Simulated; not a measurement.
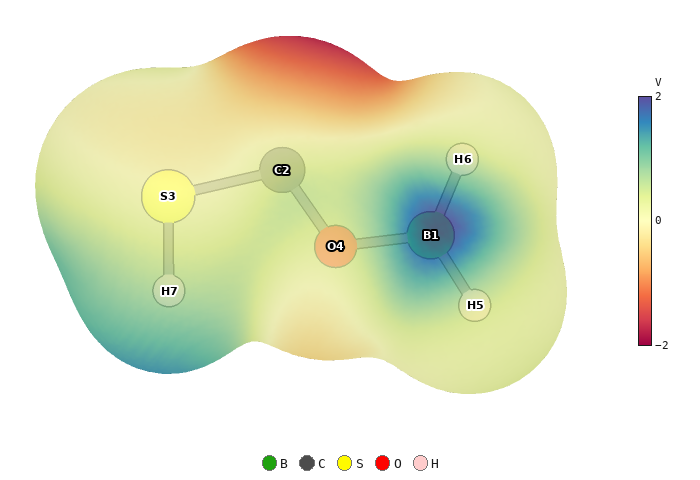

Figure. CH₃BOS. The electrostatic potential painted on the density surface at 0.002 e/bohr³, seen at a tilt; red is negative and blue positive.

Geometry: PBE0-D4/def2-TZVP.

Level of theory: RKS PBE0-D4/def2-TZVPP.

```xyz
7

B    -1.1731    0.6338    0.4623
C     0.4627   -1.0016    0.1714
S     1.9609   -1.3010   -0.5506
O     0.0415    0.2498   -0.0696
H    -1.4994    1.7536    0.2155
H    -1.8030   -0.1395    1.1112
H     2.2498   -0.1170   -1.1622
```

> Which sites attract a positive test charge, and which a negative one?

A positive charge is drawn to the negative regions and a negative charge to the positive ones. The most negative region (about −1.7 V, or −39 kcal/mol for a unit charge) lies over C2, the most positive (about +1.9 V, or +44 kcal/mol for a unit charge) over B1.

Timing: the PBE0-D4/def2-TZVPP run behind this (7 atoms in its input) took 2.5 s of wall time on 2 threads of Arm Neoverse V2. The host was shared, so the time is rough. The program was a development build.
